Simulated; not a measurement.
# Which metal contacts 2H-WSe2? The Schottky-Mott estimate

If a metal and one layer of 2H-WSe2 lined up by their vacuum levels alone, the barrier for electrons would be the work function less the affinity, and that for holes the ionisation energy less the work function. What does that give for common contact metals?

How it was computed: unnamed code, plane waves with PAW datasets (the program's set soft_2), PBE. Layers: cell and atoms relaxed with a dispersion term, band edges read against the vacuum level. Here the gap is 1.66 eV, the ionisation energy 5.06 eV and the affinity 3.40 eV. Metals: relaxed slabs of 7 layers at the tabulated experimental lattice constant, Fermi-Dirac smearing of 0.1 eV, Ni with spin. Labels allow 0.1 eV either way.

Results:

```
   metal  work function (eV)  barrier for electrons (eV)  barrier for holes (eV)           by the rule
Sc(0001)                3.59                        0.19                    1.47     favours electrons
 Al(111)                4.03                        0.63                    1.03     favours electrons
Hf(0001)                4.33                        0.93                    0.73         favours holes
Ti(0001)                4.37                        0.97                    0.69         favours holes
 Ag(111)                4.49                        1.09                    0.57         favours holes
 Mo(110)                4.56                        1.16                    0.50         favours holes
 Cu(111)                4.82                        1.42                    0.24         favours holes
  W(110)                4.84                        1.44                    0.22         favours holes
Ru(0001)                5.01                        1.61                    0.05   at the valence edge
 Ni(111)                5.06                        1.66                    0.00   at the valence edge
 Pd(111)                5.24                        1.84                   −0.18  no barrier for holes
 Au(111)                5.27                        1.87                   −0.21  no barrier for holes
 Pt(111)                5.71                        2.31                   −0.65  no barrier for holes
```

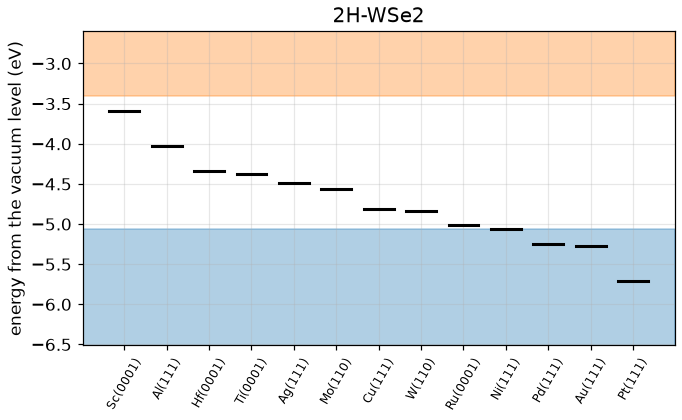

Fermi levels of the metals (black) against the layer's valence band (blue) and conduction band (orange).

**Reading.** By the rule the Fermi level lies over the conduction edge for 0, inside the gap for 9 and under the valence edge for 4 of the 13 metals. The middle of the gap lies 4.23 eV under the vacuum level: metals with a smaller work function favour electrons, those with a larger one holes. Worked for Cu(111): 4.82 − 3.40 = 1.42 eV and 5.06 − 4.82 = 0.24 eV, which add up to the gap, 1.66 eV.

Caveats: This is the limit without any interaction. A real contact lowers the metal's work function by compressing its electron tail, moves charge and can pin the Fermi level, so barriers at bonded contacts depend far less on the metal; van der Waals contacts come nearer to the rule. The layer is built from a prototype, and its stability was not tested. PBE gaps usually lie under quasiparticle gaps, which makes the two barriers together too small, and a missing barrier can be an artefact of that. Spin-orbit coupling is left out; in such layers it splits the valence bands and can move the edges by a tenth of an eV or more. The table is a selection: not every member that was run is listed.

Wall times in the study that this comes from, which may hold more runs than are used here, on shared hosts:

| run | level | formula | atoms | k-mesh | cutoff | hardware | runs | wall time |
| --- | --- | --- | --- | --- | --- | --- | --- | --- |
| cell relaxation | PBE-D3(BJ) | WSe2 | 3 | 12×12×1 | 420 eV | 2 threads of Arm Neoverse V1 | 1 | 46 s |
| SCF, bands and DOS | PBE-D3(BJ) | WSe2 | 3 | 18×18×1 | 420 eV | 2 threads of Arm Neoverse V1 | 1 | 18 s |
| SCF and bands | PBE-D3(BJ) | WSe2 | 3 | 18×18×1 | 420 eV | 2 threads of Arm Neoverse V1 | 2 | 18 s each |
| SCF | PBE | Sc | 7 | 14×14×1 | 420 eV to 1350 eV | 2 threads of Intel Xeon 6975P-C (Granite Rapids) | 3 | 40 s to 3.2 min each |
| SCF | LDA | Sc | 7 | 14×14×1 | 420 eV to 1061.2 eV | 2 threads of Intel Xeon 6975P-C (Granite Rapids) | 2 | 42 s to 3.1 min each |
| SCF | PBEsol | Sc | 7 | 14×14×1 | 420 eV | 2 threads of Intel Xeon 6975P-C (Granite Rapids) | 1 | 42 s |
| SCF | RPBE | Sc | 7 | 14×14×1 | 420 eV | 2 threads of Intel Xeon 6975P-C (Granite Rapids) | 1 | 43 s |
| SCF | r2SCAN | Sc | 7 | 14×14×1 | 500 eV | 2 threads of Intel Xeon 6975P-C (Granite Rapids) | 1 | 67 s |
| relaxation of atoms | PBE | Sc | 7 | 14×14×1 | 420 eV | 2 threads of Intel Xeon 6975P-C (Granite Rapids) | 1 | 50 s |
| SCF | PBE | Al | 7 | 16×16×1 | 420 eV to 570 eV | 2 threads of Arm Neoverse V2 | 3 | 8.6 to 12 s each |
| SCF | LDA | Al | 7 | 16×16×1 | 420 eV to 598.7 eV | 2 threads of Arm Neoverse V2 | 2 | 8.1 to 12 s each |
| SCF | PBEsol | Al | 7 | 16×16×1 | 420 eV | 2 threads of Arm Neoverse V2 | 1 | 7.6 s |
| SCF | RPBE | Al | 7 | 16×16×1 | 420 eV | 2 threads of Arm Neoverse V2 | 1 | 7.6 s |
| SCF | r2SCAN | Al | 7 | 16×16×1 | 500 eV | 2 threads of Arm Neoverse V2 | 1 | 16 s |
| relaxation of atoms | PBE | Al | 7 | 16×16×1 | 420 eV | 2 threads of Arm Neoverse V2 | 1 | 13 s |
| SCF | PBE | Hf | 7 | 15×15×1 | 420 eV to 1230 eV | 4 threads of Intel Xeon 6975P-C (Granite Rapids) | 3 | 51 s to 2.9 min each |
| SCF | LDA | Hf | 7 | 15×15×1 | 420 eV to 789.1 eV | 4 threads of Intel Xeon 6975P-C (Granite Rapids) | 2 | 45 to 48 s each |
| SCF | PBEsol | Hf | 7 | 15×15×1 | 420 eV | 4 threads of Intel Xeon 6975P-C (Granite Rapids) | 1 | 49 s |
| SCF | RPBE | Hf | 7 | 15×15×1 | 420 eV | 4 threads of Intel Xeon 6975P-C (Granite Rapids) | 1 | 49 s |
| SCF | r2SCAN | Hf | 7 | 15×15×1 | 500 eV | 4 threads of Intel Xeon 6975P-C (Granite Rapids) | 1 | 85 s |
| relaxation of atoms | PBE | Hf | 7 | 15×15×1 | 420 eV | 4 threads of Intel Xeon 6975P-C (Granite Rapids) | 1 | 2.8 min |
| SCF | PBE, spin-orbit | Hf | 7 | 15×15×1 | 420 eV | 4 threads of Intel Xeon 6975P-C (Granite Rapids) | 1 | 5.3 min |
| SCF | PBE | Ti | 7 | 16×16×1 | 420 eV to 1230 eV | 2 threads of Arm Neoverse N1 | 3 | 63 s to 7.6 min each |
| SCF | LDA | Ti | 7 | 16×16×1 | 420 eV to 1142.9 eV | 2 threads of Arm Neoverse N1 | 2 | 63 s to 6.5 min each |
| SCF | PBEsol | Ti | 7 | 16×16×1 | 420 eV | 2 threads of Arm Neoverse N1 | 1 | 62 s |
| SCF | RPBE | Ti | 7 | 16×16×1 | 420 eV | 2 threads of Arm Neoverse N1 | 1 | 60 s |
| SCF | r2SCAN | Ti | 7 | 16×16×1 | 500 eV | 2 threads of Arm Neoverse N1 | 1 | 2.1 min |
| relaxation of atoms | PBE | Ti | 7 | 16×16×1 | 420 eV | 2 threads of Arm Neoverse N1 | 1 | 3.1 min |
| SCF | PBE | various | 7 | 16×16×1 to 18×18×1 | 420 eV to 1800 eV | 4 threads of Arm Neoverse N1 | 24 | 37 s to 23 min each |
| SCF | LDA | various | 7 | 16×16×1 to 18×18×1 | 420 eV to 1251.7 eV | 4 threads of Arm Neoverse N1 | 16 | 36 s to 5.9 min each |
| SCF | PBEsol | various | 7 | 16×16×1 to 18×18×1 | 420 eV | 4 threads of Arm Neoverse N1 | 8 | 37 s to 1.7 min each |
| SCF | RPBE | various | 7 | 16×16×1 to 18×18×1 | 420 eV | 4 threads of Arm Neoverse N1 | 8 | 36 s to 1.7 min each |
| SCF | r2SCAN | various | 7 | 16×16×1 to 18×18×1 | 500 eV | 4 threads of Arm Neoverse N1 | 8 | 73 s to 3.1 min each |
| relaxation of atoms | PBE | various | 7 | 16×16×1 to 18×18×1 | 420 eV | 4 threads of Arm Neoverse N1 | 8 | 82 s to 4.4 min each |
| SCF | PBE, spin-orbit | various | 7 | 16×16×1 to 17×17×1 | 420 eV | 4 threads of Arm Neoverse N1 | 7 | 4.8 to 13 min each |
| SCF | PBE, spin-polarised | Ni | 7 | 19×19×1 | 420 eV to 1400 eV | 4 threads of Arm Neoverse N1 | 2 | 2.9 to 15 min each |
| SCF | LDA, spin-polarised | Ni | 7 | 19×19×1 | 420 eV to 1333.4 eV | 4 threads of Arm Neoverse N1 | 2 | 3.7 to 14 min each |
| SCF | PBEsol, spin-polarised | Ni | 7 | 19×19×1 | 420 eV | 4 threads of Arm Neoverse N1 | 1 | 2.9 min |
| SCF | RPBE, spin-polarised | Ni | 7 | 19×19×1 | 420 eV | 4 threads of Arm Neoverse N1 | 1 | 2.8 min |
| SCF | r2SCAN, spin-polarised | Ni | 7 | 19×19×1 | 500 eV | 4 threads of Arm Neoverse N1 | 1 | 34 min |
| relaxation of atoms | PBE, spin-polarised | Ni | 7 | 19×19×1 | 420 eV | 4 threads of Arm Neoverse N1 | 1 | 4.9 min |

[Logs are printed without paths, hosts, clocks, repeated set-up lines and the standing remarks that a program may print on its own settings, such as how far it seeks lower states.]
